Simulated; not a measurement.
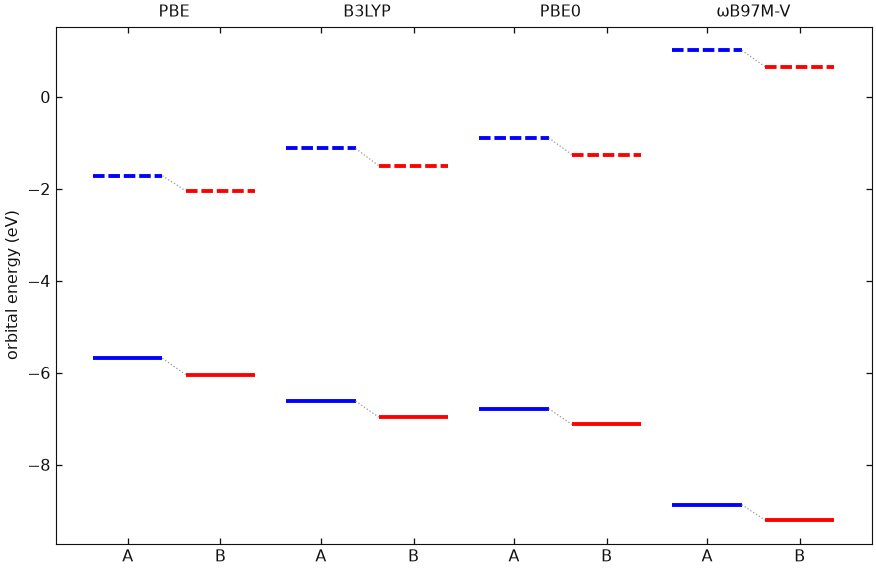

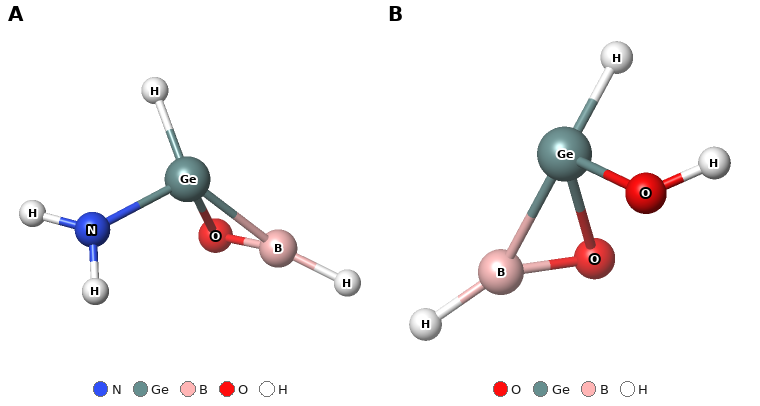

One change: A, BGeNH₄O (SMILES [NH2][Ge@H]1[BH][O]1), becomes B, BGeH₃O₂ (SMILES [OH][Ge@@H]1[BH][O]1). NH₂ on Ge is replaced by OH. HOMO (solid) and LUMO (dashed) computed in def2-TZVPP at PBE0-D4/def2-TZVP geometries, both minima by their frequencies, gas phase. Empty levels above zero depend strongly on the basis.

What does the change do to HOMO and LUMO?

PBE: the HOMO falls by 0.35 eV, the LUMO falls by 0.33 eV, and the separation goes from 3.97 to 4.00 eV. B3LYP: the HOMO falls by 0.35 eV, the LUMO falls by 0.38 eV, and the separation goes from 5.50 to 5.47 eV. PBE0: the HOMO falls by 0.34 eV, the LUMO falls by 0.37 eV, and the separation goes from 5.89 to 5.87 eV. ωB97M-V: the HOMO falls by 0.33 eV, the LUMO falls by 0.35 eV, and the separation goes from 9.88 to 9.86 eV.

Do the functionals agree on the effect?

They agree on the direction for both levels; the HOMO shift lies between −0.35 and −0.33 eV and the LUMO shift between −0.38 and −0.33 eV, while the separations themselves differ by up to 5.9 eV between functionals.
